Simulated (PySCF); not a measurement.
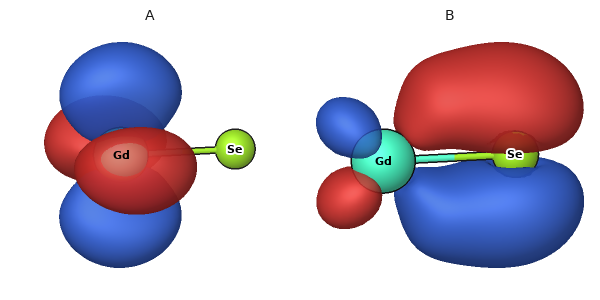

*GdSe (multiplicity 9). Two frontier α-spin orbitals, each drawn at the value that holds 80 % of its norm (blue and red are the two phases), in no order; of a degenerate pair one member is drawn.*

Method: PBE0/x2c-SVPall, spin-free X2C-1e, Gaussian nucleus, at a bond length of 2.430 Å in PySCF 2.14.0.

> Label each orbital by symmetry, say whether it is occupied, and order them by energy.

Orbital B: π, occupied in this spin, −5.97 eV; mainly on Se (70 %).
Orbital A: δ, empty in this spin, −2.07 eV; mainly on Gd (100 %).
